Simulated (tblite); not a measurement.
Run report: C$_{6}$H$_{9}$FO, geometry relaxation

- system: C$_{6}$H$_{9}$FO
- method: GFN2-xTB geometry optimisation, gas phase (tblite 0.8.0)

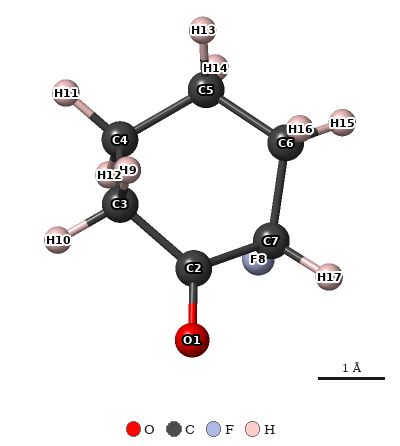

**Figure 1.** The structure as given in the input (ball-and-stick view, seen at an oblique angle; atoms are numbered from 1 in the order of the input). Bond lengths as drawn: C–C 1.50 to 1.53 Å, C–F 1.37 Å, C–H 1.08 to 1.11 Å and C–O 1.23 Å.

## Input file
```
{"job": {"xc": "GFN2-xTB", "basis": "xTB", "kind": "relax"}, "charge": 0, "multiplicity": 1}
O      1.530400     2.339900     0.045200
C      0.841600     1.317100     0.060900
C     -0.649700     1.359400    -0.089300
C     -1.305000     0.118000     0.474000
C     -0.772500    -1.170900    -0.158100
C      0.693000    -1.076900    -0.592400
C      1.474800    -0.056900     0.232300
F      1.474100    -0.457700     1.543200
H     -0.880700     1.455700    -1.158600
H     -1.041600     2.246200     0.434600
H     -2.395900     0.155000     0.365800
H     -1.110100     0.065900     1.563300
H     -1.381000    -1.417700    -1.035900
H     -0.897800    -2.000300     0.536300
H      1.155100    -2.058000    -0.498700
H      0.741900    -0.792300    -1.636900
H      2.516400    -0.014400    -0.095600
```

The first line tells a small driver script what to run in tblite; the rest is the geometry in Å.

Machine: 1 CPU thread, shared host.

Launch command:
```bash
OMP_NUM_THREADS=1 python <driver script> task.json out
```

## The program's output
```
step      E/eV     max force
  0    -713.71278    2.467
  1    -713.72980    2.939
  2    -713.78005    0.256
  3    -713.78494    0.161
  4    -713.79143    0.129
  5    -713.79267    0.109
  6    -713.79437    0.092
  7    -713.79509    0.090
  8    -713.79638    0.100
  9    -713.79742    0.108
 10    -713.79829    0.076
 11    -713.79888    0.066
 12    -713.79946    0.065
 13    -713.80011    0.095
 14    -713.80089    0.122
 15    -713.80176    0.108
 16    -713.80261    0.066
 17    -713.80331    0.068
 18    -713.80388    0.075
 19    -713.80442    0.084
 20    -713.80501    0.059
 21    -713.80555    0.050
 22    -713.80596    0.047
 23    -713.80626    0.053
 24    -713.80651    0.043
 25    -713.80670    0.033
 26    -713.80670    0.033
 27    -713.80676    0.020
 28    -713.80684    0.032
 29    -713.80686    0.030
 30    -713.80690    0.026
 31    -713.80700    0.019
 32    -713.80703    0.017
 33    -713.80711    0.021
 34    -713.80717    0.022
 35    -713.80724    0.021
 36    -713.80734    0.028
 37    -713.80749    0.033
 38    -713.80764    0.026
 39    -713.80777    0.027
 40    -713.80790    0.029
 41    -713.80808    0.040
 42    -713.80836    0.057
 43    -713.80872    0.054
 44    -713.80909    0.045
 45    -713.80944    0.047
 46    -713.80984    0.062
 47    -713.81036    0.069
 48    -713.81102    0.060
 49    -713.81178    0.062
 50    -713.81205    0.303
 51    -713.81300    0.099
 52    -713.81365    0.091
 53    -713.81469    0.275
 54    -713.81512    0.095
 55    -713.81571    0.053
 56    -713.81641    0.225
 57    -713.81702    0.049
 58    -713.81752    0.050
 59    -713.81841    0.083
 60    -713.81899    0.070
 61    -713.82015    0.125
 62    -713.82091    0.086
 63    -713.82132    0.267
 64    -713.82235    0.109
 65    -713.82361    0.064
 66    -713.82589    0.084
 67    -713.82769    0.261
 68    -713.83029    0.134
 69    -713.83553    0.147
 70    -713.84183    0.212
 71    -713.84267    0.467
 72    -713.85003    0.274
 73    -713.85435    0.304
 74    -713.86088    0.237
 75    -713.86714    0.340
 76    -713.87148    0.285
 77    -713.87720    0.286
 78    -713.88224    0.127
 79    -713.88497    0.116
 80    -713.88915    0.141
 81    -713.89006    0.094
 82    -713.89099    0.068
 83    -713.89171    0.061
 84    -713.89249    0.076
 85    -713.89333    0.072
 86    -713.89387    0.044
 87    -713.89409    0.031
 88    -713.89419    0.034
 89    -713.89431    0.040
 90    -713.89443    0.039
 91    -713.89452    0.033
 92    -713.89459    0.030
 93    -713.89465    0.027
 94    -713.89472    0.026
 95    -713.89477    0.026
 96    -713.89481    0.028
 97    -713.89485    0.028
 98    -713.89489    0.025
 99    -713.89494    0.019
100    -713.89499    0.014
101    -713.89504    0.015
102    -713.89508    0.017
103    -713.89511    0.015
104    -713.89513    0.011
105    -713.89515    0.007
106    -713.89516    0.006
107    -713.89516    0.005
108    -713.89517    0.004
```

## Trajectory as extended XYZ (Å, eV, eV/Å), 12 frames, from step=0 to step=108
```
17
Properties=species:S:1:pos:R:3:forces:R:3 step=0 energy=-713.71278
O     1.5304    2.3399    0.0452   -1.0550  -1.7860  -0.0780
C     0.8416    1.3171    0.0609    1.1040   2.1860   0.2970
C    -0.6497    1.3594   -0.0893   -0.2180   0.1170   0.0660
C    -1.3050    0.1180    0.4740   -0.1320  -0.5410   0.8550
C    -0.7725   -1.1709   -0.1581   -0.3630  -0.1580  -0.3210
C     0.6930   -1.0769   -0.5924   -0.1190  -0.0860   0.0340
C     1.4748   -0.0569    0.2323   -0.2520  -0.3350  -0.5800
F     1.4741   -0.4577    1.5432    0.0030   0.1300   0.3190
H    -0.8807    1.4557   -1.1586    0.0600   0.0880   0.1280
H    -1.0416    2.2462    0.4346    0.2020  -0.1260  -0.3210
H    -2.3959    0.1550    0.3658    0.2070   0.0860  -0.0860
H    -1.1101    0.0659    1.5633   -0.0020   0.1490  -0.4070
H    -1.3810   -1.4177   -1.0359    0.0990   0.0310   0.0210
H    -0.8978   -2.0003    0.5363    0.0080   0.0590   0.1380
H     1.1551   -2.0580   -0.4987    0.1240  -0.0290   0.0420
H     0.7419   -0.7923   -1.6369    0.1360   0.1700  -0.2090
H     2.5164   -0.0144   -0.0956    0.1970   0.0460   0.1040
17
Properties=species:S:1:pos:R:3:forces:R:3 step=9 energy=-713.79742
O     1.5327    2.3225    0.0368    0.0320   0.0130  -0.0340
C     0.8460    1.3363    0.0690   -0.0070   0.0840   0.0680
C    -0.6502    1.3542   -0.0704   -0.0380  -0.0280  -0.0280
C    -1.3007    0.0989    0.4989    0.0000  -0.0170  -0.0120
C    -0.7875   -1.1843   -0.1704   -0.0140   0.0140   0.0240
C     0.6836   -1.0825   -0.6052   -0.0400  -0.0210  -0.0120
C     1.4590   -0.0625    0.2151   -0.0050   0.0140   0.0090
F     1.4508   -0.4179    1.5525   -0.0450  -0.0010   0.0030
H    -0.8622    1.4455   -1.1394   -0.0150  -0.0270  -0.0570
H    -1.0419    2.2565    0.4053    0.0240  -0.0290   0.0030
H    -2.3831    0.1632    0.3727    0.0180   0.0000   0.0400
H    -1.0942    0.0615    1.5695    0.0230  -0.0240   0.0000
H    -1.3965   -1.4229   -1.0448    0.0220   0.0370   0.0100
H    -0.9038   -2.0056    0.5388    0.0210   0.0120  -0.0320
H     1.1674   -2.0549   -0.5079    0.0000  -0.0210  -0.0080
H     0.7591   -0.7772   -1.6505   -0.0180   0.0160   0.0060
H     2.5145   -0.0188   -0.0798    0.0410  -0.0230   0.0200
17
Properties=species:S:1:pos:R:3:forces:R:3 step=19 energy=-713.80442
O     1.5352    2.3293    0.0093    0.0080  -0.0310  -0.0420
C     0.8502    1.3429    0.0567   -0.0190  -0.0060   0.0820
C    -0.6476    1.3440   -0.0798   -0.0120   0.0200  -0.0150
C    -1.2846    0.0935    0.5142   -0.0070   0.0170   0.0090
C    -0.7893   -1.1809   -0.1759    0.0130   0.0030  -0.0070
C     0.6795   -1.0718   -0.6112    0.0330  -0.0070   0.0020
C     1.4515   -0.0601    0.2271   -0.0020   0.0150   0.0130
F     1.3897   -0.4072    1.5663    0.0080  -0.0100  -0.0180
H    -0.8603    1.4066   -1.1512   -0.0310   0.0010  -0.0310
H    -1.0473    2.2493    0.3798    0.0080   0.0210  -0.0010
H    -2.3691    0.1623    0.4242   -0.0200  -0.0110   0.0120
H    -1.0452    0.0480    1.5768    0.0180   0.0180   0.0180
H    -1.3994   -1.3930   -1.0548   -0.0140  -0.0070   0.0010
H    -0.9011   -2.0157    0.5161   -0.0260  -0.0060  -0.0150
H     1.1633   -2.0445   -0.5259    0.0230  -0.0330  -0.0230
H     0.7490   -0.7514   -1.6521    0.0280   0.0100   0.0070
H     2.5183   -0.0392   -0.0295   -0.0080   0.0060   0.0060
17
Properties=species:S:1:pos:R:3:forces:R:3 step=29 energy=-713.80686
O     1.5353    2.3203   -0.0142    0.0150   0.0130  -0.0190
C     0.8455    1.3390    0.0559   -0.0120  -0.0270   0.0050
C    -0.6529    1.3437   -0.0849    0.0070   0.0050   0.0000
C    -1.2803    0.0943    0.5210   -0.0020   0.0030   0.0030
C    -0.7883   -1.1773   -0.1794    0.0060  -0.0020  -0.0070
C     0.6829   -1.0706   -0.6114    0.0160   0.0070   0.0050
C     1.4476   -0.0631    0.2391    0.0010   0.0060   0.0050
F     1.3767   -0.4179    1.5748    0.0040   0.0040  -0.0020
H    -0.8708    1.3970   -1.1566   -0.0020   0.0040  -0.0020
H    -1.0486    2.2547    0.3675   -0.0030  -0.0010   0.0060
H    -2.3668    0.1553    0.4495   -0.0100  -0.0010   0.0000
H    -1.0222    0.0542    1.5798    0.0010  -0.0110   0.0070
H    -1.3998   -1.3790   -1.0599   -0.0060   0.0060  -0.0110
H    -0.9086   -2.0186    0.5032   -0.0040  -0.0030   0.0030
H     1.1680   -2.0447   -0.5384   -0.0060  -0.0050   0.0060
H     0.7586   -0.7376   -1.6481    0.0040   0.0010   0.0040
H     2.5167   -0.0375   -0.0079   -0.0110   0.0030  -0.0020
17
Properties=species:S:1:pos:R:3:forces:R:3 step=39 energy=-713.80777
O     1.5362    2.3137   -0.0616    0.0060   0.0070   0.0020
C     0.8444    1.3369    0.0490   -0.0030  -0.0020  -0.0020
C    -0.6553    1.3450   -0.0743    0.0040  -0.0090  -0.0130
C    -1.2831    0.0919    0.5226    0.0100  -0.0100   0.0050
C    -0.7908   -1.1742   -0.1873    0.0070  -0.0090  -0.0030
C     0.6859   -1.0719   -0.6031    0.0080   0.0040   0.0020
C     1.4490   -0.0618    0.2463   -0.0020   0.0110   0.0020
F     1.3862   -0.4124    1.5829   -0.0250   0.0080  -0.0030
H    -0.8770    1.4059   -1.1447   -0.0190   0.0150  -0.0120
H    -1.0488    2.2539    0.3853    0.0160  -0.0160   0.0060
H    -2.3701    0.1531    0.4520    0.0080   0.0000   0.0060
H    -1.0225    0.0412    1.5802   -0.0070  -0.0020   0.0150
H    -1.3954   -1.3659   -1.0752    0.0030   0.0240  -0.0120
H    -0.9232   -2.0223    0.4845    0.0020  -0.0010   0.0100
H     1.1660   -2.0478   -0.5215    0.0040   0.0040   0.0010
H     0.7747   -0.7404   -1.6393   -0.0070  -0.0180  -0.0050
H     2.5168   -0.0330   -0.0059   -0.0050  -0.0060   0.0000
17
Properties=species:S:1:pos:R:3:forces:R:3 step=49 energy=-713.81178
O     1.5286    2.2846   -0.2670   -0.0070  -0.0250  -0.0020
C     0.8416    1.3297   -0.0164   -0.0340   0.0070   0.0390
C    -0.6639    1.3475   -0.0384   -0.0160  -0.0020   0.0090
C    -1.2773    0.0776    0.5366    0.0220  -0.0370  -0.0070
C    -0.7899   -1.1605   -0.2216    0.0000  -0.0290  -0.0460
C     0.7075   -1.0907   -0.5718    0.0050   0.0230   0.0100
C     1.4490   -0.0510    0.2619    0.0010   0.0350   0.0110
F     1.3554   -0.3526    1.6083   -0.0150   0.0090  -0.0150
H    -0.9592    1.4700   -1.0864    0.0010   0.0210   0.0220
H    -1.0147    2.2322    0.4966    0.0140   0.0170  -0.0170
H    -2.3662    0.1345    0.4739    0.0330   0.0020   0.0160
H    -1.0122   -0.0090    1.5905    0.0190   0.0220   0.0030
H    -1.3576   -1.2608   -1.1469   -0.0310  -0.0280  -0.0340
H    -0.9903   -2.0460    0.3820    0.0110   0.0200   0.0160
H     1.1838   -2.0619   -0.4266   -0.0470   0.0130  -0.0200
H     0.8374   -0.7998   -1.6164    0.0330  -0.0510   0.0120
H     2.5212   -0.0318    0.0316    0.0100   0.0010   0.0020
17
Properties=species:S:1:pos:R:3:forces:R:3 step=58 energy=-713.81752
O     1.4994    2.2247   -0.5051   -0.0130   0.0090   0.0050
C     0.8259    1.3184   -0.0897   -0.0300   0.0130  -0.0040
C    -0.6753    1.3582    0.0088   -0.0280  -0.0070  -0.0190
C    -1.2629    0.0593    0.5458   -0.0170  -0.0110  -0.0140
C    -0.7882   -1.1401   -0.2791    0.0050  -0.0010  -0.0040
C     0.7306   -1.1120   -0.5379    0.0000  -0.0020   0.0060
C     1.4405   -0.0329    0.2788    0.0040   0.0080  -0.0040
F     1.3076   -0.2706    1.6340    0.0270  -0.0400  -0.0130
H    -1.0545    1.5611   -0.9980    0.0130   0.0150  -0.0070
H    -0.9660    2.2118    0.6262    0.0250  -0.0230   0.0120
H    -2.3523    0.1071    0.5112   -0.0160   0.0180   0.0100
H    -0.9735   -0.0714    1.5884   -0.0020   0.0060  -0.0090
H    -1.3190   -1.1532   -1.2333    0.0340   0.0140   0.0030
H    -1.0542   -2.0541    0.2527   -0.0010   0.0070   0.0010
H     1.1763   -2.0799   -0.3061   -0.0010   0.0000   0.0330
H     0.9399   -0.8959   -1.5876   -0.0110  -0.0060   0.0190
H     2.5187   -0.0185    0.0810    0.0130   0.0000  -0.0160
17
Properties=species:S:1:pos:R:3:forces:R:3 step=68 energy=-713.83029
O     1.4093    2.1113   -0.8065   -0.0110   0.0290   0.0450
C     0.7871    1.2912   -0.1818   -0.0510   0.0450  -0.1160
C    -0.6952    1.3703    0.0690   -0.0180   0.0540   0.0080
C    -1.2630    0.0362    0.5406    0.0160  -0.0180   0.0000
C    -0.7849   -1.1031   -0.3607    0.0810  -0.0210  -0.0110
C     0.7560   -1.1486   -0.4668    0.0440   0.0040  -0.0210
C     1.4415   -0.0050    0.2863   -0.0470   0.0640  -0.0170
F     1.3073   -0.1830    1.6488    0.0630   0.0330   0.0320
H    -1.1776    1.7101   -0.8545    0.0700  -0.0440   0.0410
H    -0.8734    2.1514    0.8150    0.0260  -0.0430  -0.0100
H    -2.3536    0.0736    0.5417    0.0150   0.0080  -0.0170
H    -0.9341   -0.1513    1.5614   -0.0750  -0.0350   0.0450
H    -1.2167   -0.9797   -1.3593    0.0460  -0.0020   0.1130
H    -1.1492   -2.0485    0.0471   -0.0050   0.0520  -0.0660
H     1.1525   -2.0853   -0.0677   -0.0750   0.0260  -0.0490
H     1.0655   -1.0592   -1.5095    0.0040  -0.0960   0.0170
H     2.5215    0.0316    0.0869   -0.0840  -0.0580   0.0050
17
Properties=species:S:1:pos:R:3:forces:R:3 step=78 energy=-713.88224
O     1.2141    1.9883   -1.1358   -0.0440   0.0700   0.0220
C     0.7077    1.2660   -0.3184   -0.0190  -0.1040  -0.0170
C    -0.7057    1.3797    0.1825    0.0280  -0.0580   0.0250
C    -1.2692   -0.0037    0.5312    0.0070  -0.0200  -0.0260
C    -0.7432   -1.0348   -0.4664    0.0280   0.0030  -0.0580
C     0.7769   -1.2175   -0.3407   -0.0150   0.0250   0.0160
C     1.4413    0.0441    0.2245    0.0780  -0.0200  -0.0020
F     1.3871    0.0179    1.6055   -0.0740   0.0410   0.0510
H    -1.3031    1.8848   -0.5796    0.0100  -0.0140   0.0130
H    -0.6933    2.0148    1.0708   -0.0060   0.0390   0.0120
H    -2.3583    0.0172    0.4880   -0.0170   0.0550   0.0300
H    -0.9796   -0.2835    1.5445    0.0020  -0.0330  -0.0250
H    -0.9759   -0.6819   -1.4728   -0.0340  -0.0030  -0.0480
H    -1.2493   -1.9896   -0.3256    0.0260  -0.0220   0.0290
H     1.0269   -2.0488    0.3211   -0.0680   0.0460   0.0880
H     1.2127   -1.4387   -1.3144   -0.0010   0.0320  -0.0360
H     2.5040    0.0978   -0.0244    0.0980  -0.0350  -0.0720
17
Properties=species:S:1:pos:R:3:forces:R:3 step=88 energy=-713.89419
O     1.1513    1.9816   -1.1890    0.0210   0.0270  -0.0030
C     0.6931    1.2582   -0.3452   -0.0100   0.0000   0.0080
C    -0.6979    1.3691    0.2161   -0.0090  -0.0050   0.0020
C    -1.2760   -0.0188    0.5193   -0.0020  -0.0040  -0.0110
C    -0.7366   -1.0169   -0.5038    0.0110  -0.0070   0.0110
C     0.7703   -1.2220   -0.3053    0.0150  -0.0070   0.0070
C     1.4556    0.0559    0.1979    0.0010  -0.0030   0.0080
F     1.4224    0.0803    1.5820   -0.0100   0.0060   0.0020
H    -1.3134    1.9093   -0.5059    0.0040   0.0110   0.0090
H    -0.6452    1.9722    1.1260    0.0010  -0.0100  -0.0010
H    -2.3647    0.0230    0.4728    0.0000  -0.0060   0.0040
H    -0.9966   -0.3426    1.5231    0.0100   0.0140  -0.0200
H    -0.9246   -0.6287   -1.5075   -0.0140  -0.0040  -0.0060
H    -1.2489   -1.9749   -0.4126   -0.0090   0.0000   0.0030
H     0.9535   -1.9966    0.4421   -0.0060  -0.0070  -0.0070
H     1.2363   -1.5308   -1.2410   -0.0020  -0.0120   0.0130
H     2.5143    0.0937   -0.0790   -0.0030   0.0060  -0.0180
17
Properties=species:S:1:pos:R:3:forces:R:3 step=98 energy=-713.89489
O     1.1525    1.9928   -1.1832    0.0120   0.0190  -0.0110
C     0.6913    1.2611   -0.3483   -0.0050  -0.0070   0.0180
C    -0.6980    1.3690    0.2165   -0.0120   0.0020   0.0020
C    -1.2759   -0.0202    0.5141   -0.0010   0.0060  -0.0010
C    -0.7366   -1.0191   -0.5078    0.0070   0.0090   0.0080
C     0.7684   -1.2255   -0.3007    0.0120   0.0010   0.0040
C     1.4539    0.0566    0.1916    0.0040  -0.0010   0.0050
F     1.4257    0.0888    1.5760    0.0000   0.0000   0.0020
H    -1.3147    1.9205   -0.4952   -0.0070   0.0000  -0.0070
H    -0.6388    1.9617    1.1327    0.0020   0.0020   0.0010
H    -2.3647    0.0191    0.4710    0.0010   0.0040   0.0030
H    -0.9911   -0.3416    1.5167   -0.0090  -0.0090  -0.0060
H    -0.9205   -0.6320   -1.5125   -0.0100   0.0010  -0.0070
H    -1.2521   -1.9755   -0.4171   -0.0020  -0.0040   0.0030
H     0.9438   -1.9930    0.4554    0.0050  -0.0060   0.0100
H     1.2386   -1.5477   -1.2289    0.0040  -0.0110  -0.0140
H     2.5113    0.0969   -0.0904   -0.0010  -0.0070  -0.0100
17
Properties=species:S:1:pos:R:3:forces:R:3 step=108 energy=-713.89517
O     1.1610    2.0075   -1.1661    0.0000   0.0020   0.0000
C     0.6938    1.2650   -0.3439    0.0010   0.0000   0.0020
C    -0.6986    1.3693    0.2146   -0.0010   0.0030   0.0000
C    -1.2773   -0.0191    0.5131    0.0010   0.0020   0.0010
C    -0.7377   -1.0216   -0.5050   -0.0010   0.0000   0.0000
C     0.7683   -1.2266   -0.3017    0.0000  -0.0010   0.0000
C     1.4550    0.0555    0.1882    0.0010  -0.0020  -0.0010
F     1.4329    0.0865    1.5728   -0.0010  -0.0030   0.0000
H    -1.3135    1.9185   -0.5007   -0.0010  -0.0020  -0.0030
H    -0.6435    1.9651    1.1293   -0.0020  -0.0020  -0.0010
H    -2.3660    0.0219    0.4671    0.0010  -0.0010   0.0020
H    -0.9965   -0.3407    1.5166    0.0020   0.0010   0.0010
H    -0.9266   -0.6410   -1.5116    0.0010   0.0020   0.0030
H    -1.2519   -1.9781   -0.4065   -0.0010  -0.0010  -0.0030
H     0.9471   -1.9935    0.4548   -0.0020   0.0020   0.0020
H     1.2355   -1.5505   -1.2313    0.0000  -0.0010  -0.0020
H     2.5109    0.0940   -0.0995    0.0030   0.0020   0.0000
```

## Key numbers

| quantity | value |
| --- | --- |
| outcome | converged |
| total energy | −713.8952 eV |
| wall time | 0.65 s |
| peak memory | 0.18 GiB |

Hardware used: one thread of Arm Neoverse V1. The machine was shared with other jobs.
